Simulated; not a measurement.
**Molecular dynamics of C$_{2}$H$_{5}$ClO$_{2}$Si (part 1 of 2)**

C$_{2}$H$_{5}$ClO$_{2}$Si, computed with RKS PBE/STO-3G.

It belongs to a series of runs on one base structure; here: dynamics from the last frame of an earlier run. Figures and captions count atoms from 1; the log counts them from 0 in places.

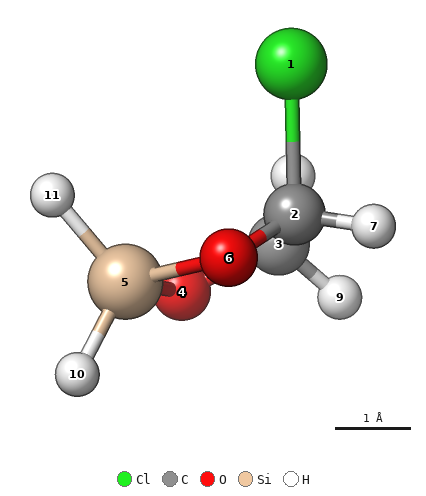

Fig. 1: The structure as given in the input (ball-and-stick view, seen at an oblique angle; atoms are numbered from 1 in the order of the input). Bond lengths as drawn: C–C 1.63 Å, C–Cl 2.00 Å, C–H 1.11 to 1.14 Å, C–O 1.38 to 1.45 Å, H–Si 1.48 to 1.51 Å and O–Si 1.73 to 1.78 Å.

### The input
```yaml
crystal:
  periodic: [false, false, false]
  atoms:
    - { symbol: Cl, position_ang: [-1.684314, -0.262208, 1.839667] }
    - { symbol: C, position_ang: [-1.090161, -0.061594, -0.064198] }
    - { symbol: C, position_ang: [0.09246, -1.162571, -0.247469] }
    - { symbol: O, position_ang: [1.368219, -0.498157, -0.414781] }
    - { symbol: Si, position_ang: [1.001419, 1.180229, -0.177279] }
    - { symbol: O, position_ang: [-0.760817, 1.233951, -0.402025] }
    - { symbol: H, position_ang: [-2.018702, -0.391024, -0.575722] }
    - { symbol: H, position_ang: [0.04774, -1.919916, 0.606602] }
    - { symbol: H, position_ang: [-0.107891, -1.826257, -1.145261] }
    - { symbol: H, position_ang: [1.584847, 2.092376, -1.180486] }
    - { symbol: H, position_ang: [1.327427, 1.676059, 1.214023] }
basis:
  gaussian: { orbitals: STO-3G }
hamiltonian:
  xc: pbe
md:
  timestep: 0.5
  n_steps: 100
  ensemble: nve
  temperature: 300.0
  initial_velocities: maxwell_boltzmann
  seed: 764460
```

Hardware: 1 thread of Arm Neoverse V2, 24 GiB of memory available, shared host.

Launched with:
```bash
dft run input.yaml --threads 1 --pin off --max-ram 2048MiB --backend cpu --events-out ev --progress --plain --runs-dir out
```

### The program's output
```
Engine: dft, aarch64-unknown-linux-gnu
Functional definition: PBE
  parameter kappa = 0.804
  parameter beta = 0.06672455060314922
  exchange = pbe_x(kappa = kappa, mu = beta*pi^2/3)
  correlation = pbe_c(beta = beta)
619 factors; integrals over basis functions are off by at most 1.0e-5 eV
mean field evaluation 1: about -26319.9317 eV, gradient 3.4e1 eV
mean field evaluation 2: about -26311.1707 eV, gradient 6.5e1 eV
mean field evaluation 4: about -26324.0033 eV, gradient 4.8e0 eV
mean field evaluation 8: about -26323.9639 eV, gradient 2.6e-1 eV
mean field evaluation 16: about -26323.9643 eV, gradient 2.3e-5 eV
mean field -26323.96429353 eV, -967.3878447634 hartree, gradient 2.3e-5 eV, S^2 0.000000; 0 other end points of the search recorded, 0 dependent functions left out
the calculation of the forces begins
reference -26323.96431589 eV, -967.3878455853 hartree; 32, 32 occupied and 11, 11 virtual orbitals, 619 factors
md step     0: t =     0.00 fs  T =   300.0 K  F+E_penalty+E_count = -26323.96429353 eV  E_kin = 0.349002 eV  conserved = -26323.61529153 eV  (25 SCF iters)
these checks for a lower state are left out or cut short: starts, cluster_reference, orbital_swaps, neighbouring_geometries, increment
619 factors; integrals over basis functions are off by at most 1.0e-5 eV
mean field -26323.97976178 eV, -967.3884132110 hartree, gradient 1.2e-5 eV, S^2 0.000000; 0 other end points of the search recorded, 0 dependent functions left out
the calculation of the forces begins
reference -26323.97978417 eV, -967.3884140338 hartree; 32, 32 occupied and 11, 11 virtual orbitals, 619 factors
md step     1: t =     0.50 fs  T =   313.0 K  F+E_penalty+E_count = -26323.97976178 eV  E_kin = 0.364076 eV  conserved = -26323.61568534 eV  (30 SCF iters)
[... from here on the SCF iterations and repeated set-up lines of each step are left out, up to the last step ...]
md step     2: t =     1.00 fs  T =   309.0 K  F+E_penalty+E_count = -26323.97509564 eV  E_kin = 0.359442 eV  conserved = -26323.61565381 eV  (30 SCF iters)
md step     3: t =     1.50 fs  T =   289.4 K  F+E_penalty+E_count = -26323.95170431 eV  E_kin = 0.336617 eV  conserved = -26323.61508702 eV  (30 SCF iters)
md step     4: t =     2.00 fs  T =   262.2 K  F+E_penalty+E_count = -26323.91914806 eV  E_kin = 0.305001 eV  conserved = -26323.61414709 eV  (30 SCF iters)
md step     5: t =     2.50 fs  T =   239.8 K  F+E_penalty+E_count = -26323.89232107 eV  E_kin = 0.279020 eV  conserved = -26323.61330087 eV  (30 SCF iters)
md step     6: t =     3.00 fs  T =   233.2 K  F+E_penalty+E_count = -26323.88433067 eV  E_kin = 0.271287 eV  conserved = -26323.61304344 eV  (30 SCF iters)
md step     7: t =     3.50 fs  T =   245.6 K  F+E_penalty+E_count = -26323.89918697 eV  E_kin = 0.285685 eV  conserved = -26323.61350181 eV  (30 SCF iters)
md step     8: t =     4.00 fs  T =   271.3 K  F+E_penalty+E_count = -26323.92991615 eV  E_kin = 0.315572 eV  conserved = -26323.61434386 eV  (30 SCF iters)
md step     9: t =     4.50 fs  T =   299.4 K  F+E_penalty+E_count = -26323.96339089 eV  E_kin = 0.348301 eV  conserved = -26323.61508961 eV  (29 SCF iters)
md step    10: t =     5.00 fs  T =   319.8 K  F+E_penalty+E_count = -26323.98750906 eV  E_kin = 0.372049 eV  conserved = -26323.61545983 eV  (30 SCF iters)
md step    11: t =     5.50 fs  T =   326.9 K  F+E_penalty+E_count = -26323.99569127 eV  E_kin = 0.380247 eV  conserved = -26323.61544393 eV  (29 SCF iters)
md step    12: t =     6.00 fs  T =   320.0 K  F+E_penalty+E_count = -26323.98739792 eV  E_kin = 0.372227 eV  conserved = -26323.61517062 eV  (30 SCF iters)
md step    13: t =     6.50 fs  T =   302.2 K  F+E_penalty+E_count = -26323.96636462 eV  E_kin = 0.351589 eV  conserved = -26323.61477546 eV  (30 SCF iters)
md step    14: t =     7.00 fs  T =   278.6 K  F+E_penalty+E_count = -26323.93851680 eV  E_kin = 0.324165 eV  conserved = -26323.61435227 eV  (30 SCF iters)
md step    15: t =     7.50 fs  T =   254.8 K  F+E_penalty+E_count = -26323.91039666 eV  E_kin = 0.296432 eV  conserved = -26323.61396478 eV  (29 SCF iters)
md step    16: t =     8.00 fs  T =   235.8 K  F+E_penalty+E_count = -26323.88803431 eV  E_kin = 0.274363 eV  conserved = -26323.61367127 eV  (26 SCF iters)
md step    17: t =     8.50 fs  T =   225.6 K  F+E_penalty+E_count = -26323.87595397 eV  E_kin = 0.262421 eV  conserved = -26323.61353338 eV  (30 SCF iters)
md step    18: t =     9.00 fs  T =   225.7 K  F+E_penalty+E_count = -26323.87619290 eV  E_kin = 0.262588 eV  conserved = -26323.61360446 eV  (30 SCF iters)
md step    19: t =     9.50 fs  T =   235.2 K  F+E_penalty+E_count = -26323.88751575 eV  E_kin = 0.273612 eV  conserved = -26323.61390381 eV  (29 SCF iters)
md step    20: t =    10.00 fs  T =   250.0 K  F+E_penalty+E_count = -26323.90523573 eV  E_kin = 0.290858 eV  conserved = -26323.61437804 eV  (30 SCF iters)
md step    21: t =    10.50 fs  T =   264.1 K  F+E_penalty+E_count = -26323.92215296 eV  E_kin = 0.307270 eV  conserved = -26323.61488287 eV  (30 SCF iters)
md step    22: t =    11.00 fs  T =   271.4 K  F+E_penalty+E_count = -26323.93089061 eV  E_kin = 0.315698 eV  conserved = -26323.61519217 eV  (30 SCF iters)
md step    23: t =    11.50 fs  T =   268.4 K  F+E_penalty+E_count = -26323.92734283 eV  E_kin = 0.312257 eV  conserved = -26323.61508627 eV  (30 SCF iters)
md step    24: t =    12.00 fs  T =   257.3 K  F+E_penalty+E_count = -26323.91383085 eV  E_kin = 0.299314 eV  conserved = -26323.61451674 eV  (30 SCF iters)
md step    25: t =    12.50 fs  T =   245.6 K  F+E_penalty+E_count = -26323.89951813 eV  E_kin = 0.285768 eV  conserved = -26323.61375005 eV  (30 SCF iters)
md step    26: t =    13.00 fs  T =   243.2 K  F+E_penalty+E_count = -26323.89617065 eV  E_kin = 0.282881 eV  conserved = -26323.61328948 eV  (30 SCF iters)
md step    27: t =    13.50 fs  T =   255.5 K  F+E_penalty+E_count = -26323.91068977 eV  E_kin = 0.297187 eV  conserved = -26323.61350325 eV  (30 SCF iters)
md step    28: t =    14.00 fs  T =   279.8 K  F+E_penalty+E_count = -26323.93979045 eV  E_kin = 0.325506 eV  conserved = -26323.61428488 eV  (30 SCF iters)
md step    29: t =    14.50 fs  T =   306.4 K  F+E_penalty+E_count = -26323.97154880 eV  E_kin = 0.356408 eV  conserved = -26323.61514069 eV  (30 SCF iters)
md step    30: t =    15.00 fs  T =   324.1 K  F+E_penalty+E_count = -26323.99261333 eV  E_kin = 0.377007 eV  conserved = -26323.61560588 eV  (30 SCF iters)
md step    31: t =    15.50 fs  T =   326.4 K  F+E_penalty+E_count = -26323.99526139 eV  E_kin = 0.379734 eV  conserved = -26323.61552697 eV  (29 SCF iters)
md step    32: t =    16.00 fs  T =   313.7 K  F+E_penalty+E_count = -26323.97999113 eV  E_kin = 0.364946 eV  conserved = -26323.61504483 eV  (29 SCF iters)
md step    33: t =    16.50 fs  T =   291.6 K  F+E_penalty+E_count = -26323.95366991 eV  E_kin = 0.339255 eV  conserved = -26323.61441487 eV  (30 SCF iters)
md step    34: t =    17.00 fs  T =   268.1 K  F+E_penalty+E_count = -26323.92573833 eV  E_kin = 0.311876 eV  conserved = -26323.61386254 eV  (25 SCF iters)
md step    35: t =    17.50 fs  T =   250.3 K  F+E_penalty+E_count = -26323.90469742 eV  E_kin = 0.291174 eV  conserved = -26323.61352336 eV  (30 SCF iters)
md step    36: t =    18.00 fs  T =   242.8 K  F+E_penalty+E_count = -26323.89589070 eV  E_kin = 0.282448 eV  conserved = -26323.61344293 eV  (30 SCF iters)
md step    37: t =    18.50 fs  T =   246.8 K  F+E_penalty+E_count = -26323.90067355 eV  E_kin = 0.287073 eV  conserved = -26323.61360054 eV  (30 SCF iters)
md step    38: t =    19.00 fs  T =   260.2 K  F+E_penalty+E_count = -26323.91665880 eV  E_kin = 0.302723 eV  conserved = -26323.61393623 eV  (30 SCF iters)
md step    39: t =    19.50 fs  T =   278.7 K  F+E_penalty+E_count = -26323.93862886 eV  E_kin = 0.324255 eV  conserved = -26323.61437379 eV  (29 SCF iters)
md step    40: t =    20.00 fs  T =   296.5 K  F+E_penalty+E_count = -26323.95976121 eV  E_kin = 0.344929 eV  conserved = -26323.61483183 eV  (30 SCF iters)
md step    41: t =    20.50 fs  T =   307.5 K  F+E_penalty+E_count = -26323.97299544 eV  E_kin = 0.357778 eV  conserved = -26323.61521753 eV  (29 SCF iters)
md step    42: t =    21.00 fs  T =   307.0 K  F+E_penalty+E_count = -26323.97260434 eV  E_kin = 0.357192 eV  conserved = -26323.61541237 eV  (29 SCF iters)
md step    43: t =    21.50 fs  T =   293.0 K  F+E_penalty+E_count = -26323.95609894 eV  E_kin = 0.340815 eV  conserved = -26323.61528353 eV  (29 SCF iters)
md step    44: t =    22.00 fs  T =   267.7 K  F+E_penalty+E_count = -26323.92619406 eV  E_kin = 0.311434 eV  conserved = -26323.61475981 eV  (29 SCF iters)
md step    45: t =    22.50 fs  T =   238.7 K  F+E_penalty+E_count = -26323.89165045 eV  E_kin = 0.277695 eV  conserved = -26323.61395571 eV  (28 SCF iters)
md step    46: t =    23.00 fs  T =   216.6 K  F+E_penalty+E_count = -26323.86521154 eV  E_kin = 0.251979 eV  conserved = -26323.61323210 eV  (29 SCF iters)
md step    47: t =    23.50 fs  T =   210.6 K  F+E_penalty+E_count = -26323.85803332 eV  E_kin = 0.245013 eV  conserved = -26323.61302019 eV  (29 SCF iters)
md step    48: t =    24.00 fs  T =   223.3 K  F+E_penalty+E_count = -26323.87330946 eV  E_kin = 0.259828 eV  conserved = -26323.61348155 eV  (29 SCF iters)
md step    49: t =    24.50 fs  T =   248.9 K  F+E_penalty+E_count = -26323.90395297 eV  E_kin = 0.289608 eV  conserved = -26323.61434450 eV  (30 SCF iters)
md step    50: t =    25.00 fs  T =   276.3 K  F+E_penalty+E_count = -26323.93658521 eV  E_kin = 0.321459 eV  conserved = -26323.61512608 eV  (30 SCF iters)
md step    51: t =    25.50 fs  T =   295.0 K  F+E_penalty+E_count = -26323.95870460 eV  E_kin = 0.343211 eV  conserved = -26323.61549394 eV  (29 SCF iters)
md step    52: t =    26.00 fs  T =   299.5 K  F+E_penalty+E_count = -26323.96385881 eV  E_kin = 0.348443 eV  conserved = -26323.61541537 eV  (25 SCF iters)
md step    53: t =    26.50 fs  T =   290.0 K  F+E_penalty+E_count = -26323.95246672 eV  E_kin = 0.337410 eV  conserved = -26323.61505698 eV  (30 SCF iters)
md step    54: t =    27.00 fs  T =   270.7 K  F+E_penalty+E_count = -26323.92954145 eV  E_kin = 0.314926 eV  conserved = -26323.61461518 eV  (30 SCF iters)
md step    55: t =    27.50 fs  T =   247.2 K  F+E_penalty+E_count = -26323.90175038 eV  E_kin = 0.287533 eV  conserved = -26323.61421765 eV  (29 SCF iters)
md step    56: t =    28.00 fs  T =   224.7 K  F+E_penalty+E_count = -26323.87535633 eV  E_kin = 0.261443 eV  conserved = -26323.61391349 eV  (30 SCF iters)
md step    57: t =    28.50 fs  T =   207.7 K  F+E_penalty+E_count = -26323.85529451 eV  E_kin = 0.241584 eV  conserved = -26323.61371091 eV  (29 SCF iters)
md step    58: t =    29.00 fs  T =   198.8 K  F+E_penalty+E_count = -26323.84490402 eV  E_kin = 0.231287 eV  conserved = -26323.61361656 eV  (29 SCF iters)
md step    59: t =    29.50 fs  T =   199.5 K  F+E_penalty+E_count = -26323.84574541 eV  E_kin = 0.232091 eV  conserved = -26323.61365463 eV  (30 SCF iters)
md step    60: t =    30.00 fs  T =   209.2 K  F+E_penalty+E_count = -26323.85722693 eV  E_kin = 0.243370 eV  conserved = -26323.61385702 eV  (28 SCF iters)
md step    61: t =    30.50 fs  T =   225.2 K  F+E_penalty+E_count = -26323.87619400 eV  E_kin = 0.261966 eV  conserved = -26323.61422762 eV  (30 SCF iters)
md step    62: t =    31.00 fs  T =   242.7 K  F+E_penalty+E_count = -26323.89700801 eV  E_kin = 0.282312 eV  conserved = -26323.61469625 eV  (30 SCF iters)
md step    63: t =    31.50 fs  T =   255.9 K  F+E_penalty+E_count = -26323.91275025 eV  E_kin = 0.297651 eV  conserved = -26323.61509885 eV  (29 SCF iters)
md step    64: t =    32.00 fs  T =   260.1 K  F+E_penalty+E_count = -26323.91777059 eV  E_kin = 0.302546 eV  conserved = -26323.61522480 eV  (29 SCF iters)
md step    65: t =    32.50 fs  T =   254.3 K  F+E_penalty+E_count = -26323.91077409 eV  E_kin = 0.295823 eV  conserved = -26323.61495070 eV  (28 SCF iters)
md step    66: t =    33.00 fs  T =   242.4 K  F+E_penalty+E_count = -26323.89643822 eV  E_kin = 0.282049 eV  conserved = -26323.61438914 eV  (29 SCF iters)
md step    67: t =    33.50 fs  T =   231.8 K  F+E_penalty+E_count = -26323.88349752 eV  E_kin = 0.269606 eV  conserved = -26323.61389144 eV  (30 SCF iters)
md step    68: t =    34.00 fs  T =   228.4 K  F+E_penalty+E_count = -26323.87949511 eV  E_kin = 0.265695 eV  conserved = -26323.61379981 eV  (29 SCF iters)
md step    69: t =    34.50 fs  T =   233.5 K  F+E_penalty+E_count = -26323.88580893 eV  E_kin = 0.271657 eV  conserved = -26323.61415159 eV  (30 SCF iters)
md step    70: t =    35.00 fs  T =   242.8 K  F+E_penalty+E_count = -26323.89711182 eV  E_kin = 0.282453 eV  conserved = -26323.61465882 eV  (25 SCF iters)
md step    71: t =    35.50 fs  T =   249.7 K  F+E_penalty+E_count = -26323.90552913 eV  E_kin = 0.290542 eV  conserved = -26323.61498667 eV  (30 SCF iters)
md step    72: t =    36.00 fs  T =   249.8 K  F+E_penalty+E_count = -26323.90560410 eV  E_kin = 0.290597 eV  conserved = -26323.61500730 eV  (30 SCF iters)
md step    73: t =    36.50 fs  T =   242.1 K  F+E_penalty+E_count = -26323.89640447 eV  E_kin = 0.281598 eV  conserved = -26323.61480641 eV  (30 SCF iters)
md step    74: t =    37.00 fs  T =   228.6 K  F+E_penalty+E_count = -26323.88047134 eV  E_kin = 0.265935 eV  conserved = -26323.61453638 eV  (30 SCF iters)
md step    75: t =    37.50 fs  T =   212.6 K  F+E_penalty+E_count = -26323.86163177 eV  E_kin = 0.247336 eV  conserved = -26323.61429540 eV  (30 SCF iters)
md step    76: t =    38.00 fs  T =   197.2 K  F+E_penalty+E_count = -26323.84347491 eV  E_kin = 0.229369 eV  conserved = -26323.61410593 eV  (30 SCF iters)
md step    77: t =    38.50 fs  T =   184.8 K  F+E_penalty+E_count = -26323.82888816 eV  E_kin = 0.214928 eV  conserved = -26323.61396026 eV  (30 SCF iters)
md step    78: t =    39.00 fs  T =   177.3 K  F+E_penalty+E_count = -26323.82007456 eV  E_kin = 0.206210 eV  conserved = -26323.61386419 eV  (29 SCF iters)
md step    79: t =    39.50 fs  T =   175.9 K  F+E_penalty+E_count = -26323.81842606 eV  E_kin = 0.204578 eV  conserved = -26323.61384793 eV  (30 SCF iters)
md step    80: t =    40.00 fs  T =   180.6 K  F+E_penalty+E_count = -26323.82407379 eV  E_kin = 0.210126 eV  conserved = -26323.61394828 eV  (30 SCF iters)
md step    81: t =    40.50 fs  T =   190.1 K  F+E_penalty+E_count = -26323.83537311 eV  E_kin = 0.221193 eV  conserved = -26323.61418000 eV  (29 SCF iters)
md step    82: t =    41.00 fs  T =   201.4 K  F+E_penalty+E_count = -26323.84877780 eV  E_kin = 0.234275 eV  conserved = -26323.61450282 eV  (30 SCF iters)
md step    83: t =    41.50 fs  T =   210.4 K  F+E_penalty+E_count = -26323.85955264 eV  E_kin = 0.244748 eV  conserved = -26323.61480453 eV  (30 SCF iters)
md step    84: t =    42.00 fs  T =   213.7 K  F+E_penalty+E_count = -26323.86353291 eV  E_kin = 0.248611 eV  conserved = -26323.61492141 eV  (29 SCF iters)
md step    85: t =    42.50 fs  T =   210.5 K  F+E_penalty+E_count = -26323.85959304 eV  E_kin = 0.244883 eV  conserved = -26323.61470992 eV  (30 SCF iters)
md step    86: t =    43.00 fs  T =   204.1 K  F+E_penalty+E_count = -26323.85164843 eV  E_kin = 0.237473 eV  conserved = -26323.61417522 eV  (29 SCF iters)
md step    87: t =    43.50 fs  T =   201.8 K  F+E_penalty+E_count = -26323.84830771 eV  E_kin = 0.234739 eV  conserved = -26323.61356855 eV  (26 SCF iters)
md step    88: t =    44.00 fs  T =   211.2 K  F+E_penalty+E_count = -26323.85893926 eV  E_kin = 0.245644 eV  conserved = -26323.61329556 eV  (30 SCF iters)
md step    89: t =    44.50 fs  T =   235.6 K  F+E_penalty+E_count = -26323.88765457 eV  E_kin = 0.274033 eV  conserved = -26323.61362110 eV  (29 SCF iters)
md step    90: t =    45.00 fs  T =   270.9 K  F+E_penalty+E_count = -26323.92953961 eV  E_kin = 0.315129 eV  conserved = -26323.61441094 eV  (30 SCF iters)
```

Run time: the PBE/STO-3G dynamics run behind this (11 atoms in its input) needed 4.3 min (wall time) on one thread of Arm Neoverse V2. The machine was shared, so the time is rough. The program was a development build.
